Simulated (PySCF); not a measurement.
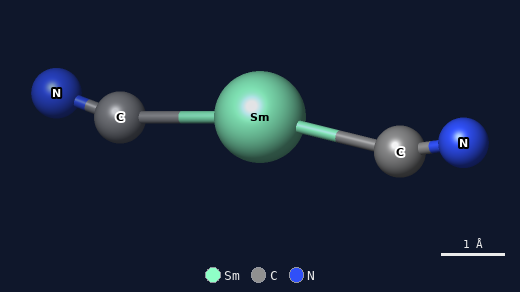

Starting structure of SmC2N2. A ball-and-stick model, seen at a tilt.

The start is a saddle point found before, displaced along its imaginary mode.

The calculation used PySCF, RKS TPSS, Sm lcecp-0-SVP with ECP52, C def2-SVP, N def2-SVP; non-relativistic Hamiltonian with scalar-relativistic core potentials; density fitting.

Input file:
```
mol = gto.M(atom='''
Sm     0.03572     0.00317    -0.00000
C     -0.24902    -0.02207     2.59198
N      0.01964     0.00174     3.77119
C     -0.24902    -0.02207    -2.59198
N      0.01964     0.00174    -3.77119''',
    basis={'Sm': 'lcecp-0-SVP', 'C': 'def2-SVP', 'N': 'def2-SVP'},
    ecp={'Sm': 'lcecp-0-SVP'},
    charge=0, spin=0)
mf = dft.RKS(mol, xc='TPSS')
mf.grids.atom_grid = (50, 194)  # f atoms: at least (60, 302), unpruned
mf = mf.density_fit()  # Sm AutoAux, C def2-universal-JKFIT, N def2-universal-JKFIT
mf.conv_tol = 1e-08; mf.max_cycle = 55
mf.kernel(dm0)
# quasi-Newton relaxation in Cartesian coordinates to a largest gradient under 0.00045 Eh/bohr, steps kept in the point group
```

Launched with:
```bash
OMP_NUM_THREADS=2 python run.py
```

**What does the optimiser find from here?**

The atom that moves furthest after the best rigid fit is Sm1 (0.85 Å). Largest moves by element: Sm 0.85 Å, N 0.58 Å, C 0.29 Å. Some distances before and after: Sm1–C2 2.608 → 2.542 Å, C2–N3 1.210 → 1.179 Å. Among the angles between lasting bonds that change: C2–Sm1–C4 167.4° → 130.0°, Sm1–C2–N3 160.8° → 168.7°. After 26 geometry steps the energy has fallen by 4.35 kcal/mol. The largest force component goes from 2.9 to 0.0019 eV/Å.

Final geometry:

```xyz
5

Sm    0.8818    0.0783    0.0000
C    -0.1871   -0.0166    2.3039
N    -0.4653   -0.0413    3.4491
C    -0.1871   -0.0166   -2.3039
N    -0.4653   -0.0413   -3.4491
```

The end point in the same view:

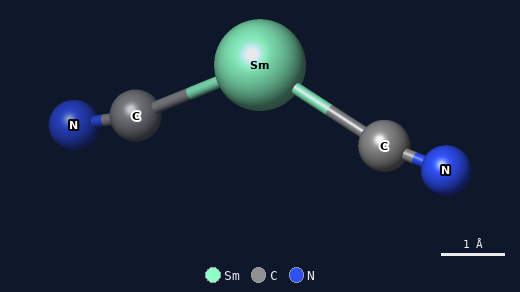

Timing: the PySCF run behind this (5 atoms in its input) took 1.8 min of wall time on 2 threads of Arm Neoverse V1. The host was shared, so the time is rough.
